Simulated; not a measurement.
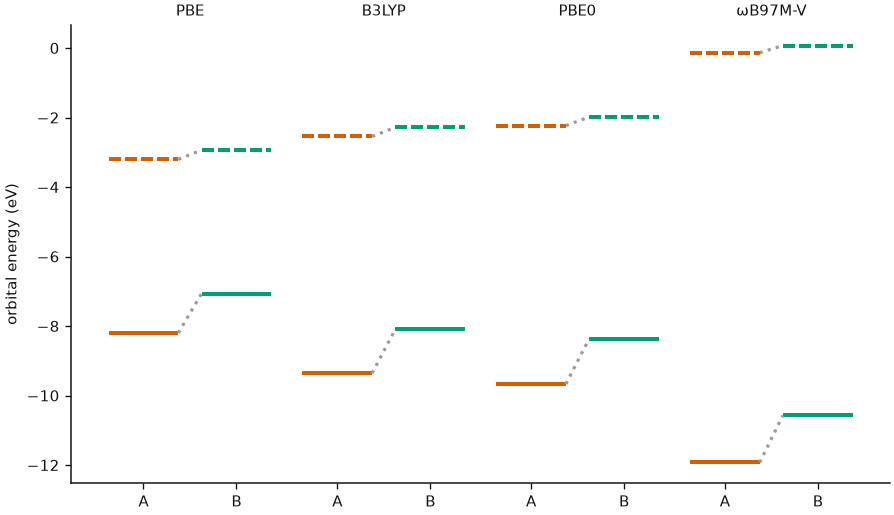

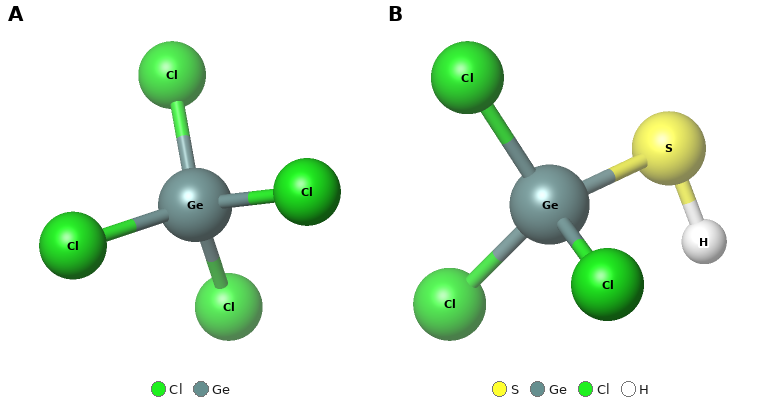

One change: A, GeCl₄ (SMILES [Cl][Ge]([Cl])([Cl])[Cl]), becomes B, GeHSCl₃ (SMILES [SH][Ge]([Cl])([Cl])[Cl]). Cl on Ge is replaced by SH. HOMO (solid) and LUMO (dashed) computed in def2-TZVPP at PBE0-D4/def2-TZVP geometries, both minima by their frequencies, gas phase. Empty levels above zero depend strongly on the basis.

What does the change do to HOMO and LUMO?

PBE: the HOMO rises by 1.13 eV, the LUMO rises by 0.27 eV, and the separation goes from 5.00 to 4.13 eV. B3LYP: the HOMO rises by 1.26 eV, the LUMO rises by 0.26 eV, and the separation goes from 6.81 to 5.81 eV. PBE0: the HOMO rises by 1.30 eV, the LUMO rises by 0.25 eV, and the separation goes from 7.43 to 6.38 eV. ωB97M-V: the HOMO rises by 1.36 eV, the LUMO rises by 0.21 eV, and the separation goes from 11.79 to 10.64 eV.

Do the functionals agree on the effect?

They agree on the direction for both levels; the HOMO shift lies between 1.13 and 1.36 eV and the LUMO shift between 0.21 and 0.27 eV, while the separations themselves differ by up to 6.8 eV between functionals.
